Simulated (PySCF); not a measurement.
Atomic calculation, with input and output: Ag³⁺

- system: Ag³⁺, configuration 1s2 2s2 2p6 3s2 3p6 3d10 4s2 4p6 4d8, multiplicity 3.
- method: unrestricted PW91, aug-cc-pVTZ-PP with ECP28, scalar-relativistic core potential (PySCF)

**Results in brief**

| quantity | value |
| --- | --- |
| outcome | converged |
| total energy (valence electrons, under a core potential) | −144.610692 hartree |
| ⟨S²⟩ | 2.001 |
| ⟨L²⟩ | 12.01 |
| static polarisability | 4.15 bohr³ |
| C₆ of the like pair | 18.7 hartree bohr⁶ |
| SCF iterations | 6 |
| hardware | 1 CPU thread, shared host |
| CPU time | 12 s (integrals apart) |

**Input file**
```python
from pyscf import gto, scf, dft, mp, cc
mol = gto.M(atom="Ag 0 0 0", charge=3, spin=2, symmetry="D2h",
            basis="aug-cc-pVTZ-PP",
            ecp="aug-cc-pVTZ-PP")
mf = dft.UKS(mol, xc="PW91,PW91")
mf.irrep_nelec = {'Ag': (3, 1), 'B1g': (1, 1), 'B2g': (1, 1), 'B3g': (1, 1), 'B1u': (1, 1), 'B2u': (1, 1), 'B3u': (1, 1)}
mf.kernel()
```

The script is an equivalent of what the driver set up; the driver started from orbitals of its own, so the log can be shorter than this script's would be, and it computed the properties (radii, ⟨L²⟩, response) afterwards. It held the occupations shell by shell, which the script's counts by irreducible representation don't always enforce.

**Output (extracts)**
```
damping factor = 0
level_shift factor = 0
DIIS = <class 'pyscf.scf.diis.CDIIS'>
diis_start_cycle = 1
diis_space = 10
diis_damp = 0
SCF conv_tol = 1e-09
SCF conv_tol_grad = None
number electrons alpha = 9  beta = 7
XC functionals = PW91,PW91
    J. P. Perdew. In P. Ziesche and H. Eschrig, editors, Proceedings of the 75. WE-Heraeus-Seminar and 21st Annual International Symposium on Electronic Structure of Solids, 11. Berlin, 1991. Akademie Verlag.
    J. P. Perdew, J. A. Chevary, S. H. Vosko, K. A. Jackson, M. R. Pederson, D. J. Singh, and C. Fiolhais.,  Phys. Rev. B 46, 6671 (1992)
    J. P. Perdew, J. A. Chevary, S. H. Vosko, K. A. Jackson, M. R. Pederson, D. J. Singh, and C. Fiolhais.,  Phys. Rev. B 48, 4978 (1993)
    J. P. Perdew. In P. Ziesche and H. Eschrig, editors, Proceedings of the 75. WE-Heraeus-Seminar and 21st Annual International Symposium on Electronic Structure of Solids, 11. Berlin, 1991. Akademie Verlag.
    J. P. Perdew, J. A. Chevary, S. H. Vosko, K. A. Jackson, M. R. Pederson, D. J. Singh, and C. Fiolhais.,  Phys. Rev. B 46, 6671 (1992)
    J. P. Perdew, J. A. Chevary, S. H. Vosko, K. A. Jackson, M. R. Pederson, D. J. Singh, and C. Fiolhais.,  Phys. Rev. B 48, 4978 (1993)
cycle= 1 E= -144.610438832134  delta_E= -0.00531  |g|= 0.0311  |ddm|= 0.147
cycle= 2 E= -144.610517758145  delta_E= -7.89e-05  |g|= 0.0289  |ddm|= 0.0318
cycle= 3 E= -144.610691328863  delta_E= -0.000174  |g|= 0.000917  |ddm|= 0.0143
cycle= 4 E= -144.610691554155  delta_E= -2.25e-07  |g|= 8.33e-05  |ddm|= 0.000629
cycle= 5 E= -144.610691555933  delta_E= -1.78e-09  |g|= 1.68e-06  |ddm|= 5.03e-05
cycle= 6 E= -144.610691555933  delta_E= -8.24e-13  |g|= 2.34e-08  |ddm|= 1.74e-06
converged SCF energy = -144.610691555933  <S^2> = 2.000621  2S+1 = 3.000414
```

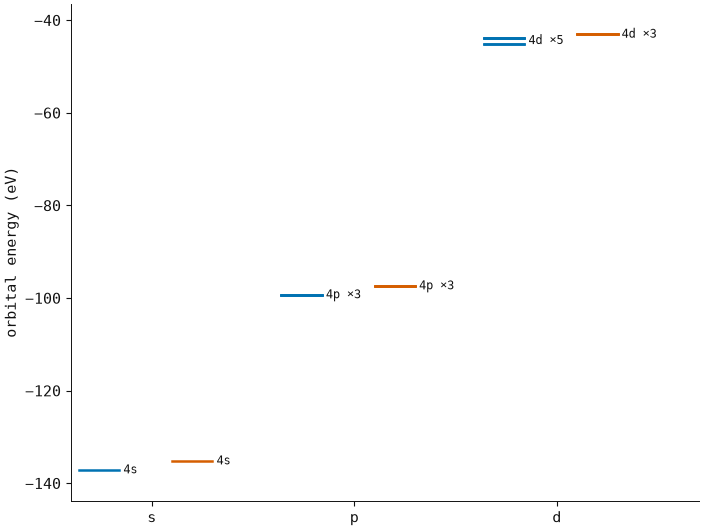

Orbital energies of the mean field, from the top down to −137.2 eV, by angular momentum, α spin at the left of each column and β at the right; ×n counts the orbitals under one label. The highest filled orbital is 4d β at −43.0 eV, the lowest empty one d β at −42.0 eV.

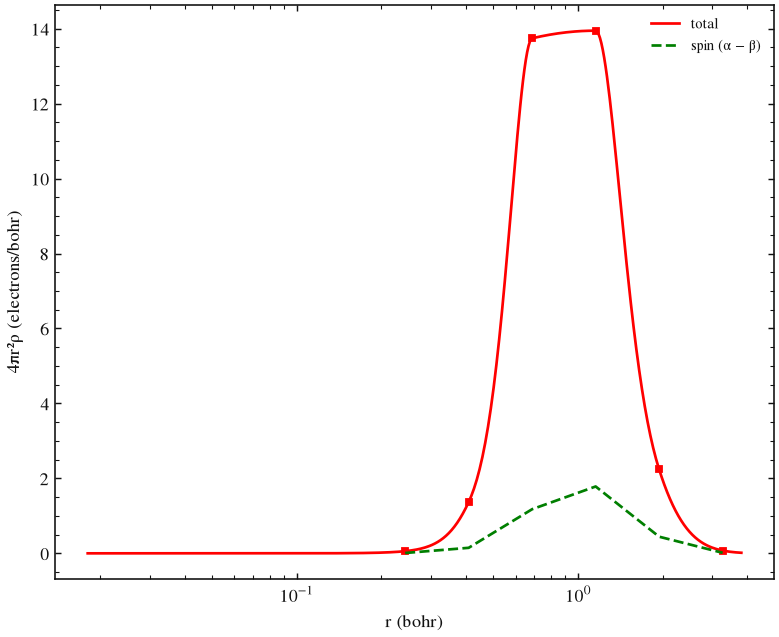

Spherically averaged radial density 4πr²ρ of the mean field (valence electrons alone, under a core potential) and its spin part; markers are the stored points, which are sparse, and the line is a monotone interpolation between them. The largest stored value is 13.9 electrons/bohr at r = 1.2 bohr. Root-mean-square radii of the shells: 4s 0.968, 4p 1.06, 4d 1.36 bohr.
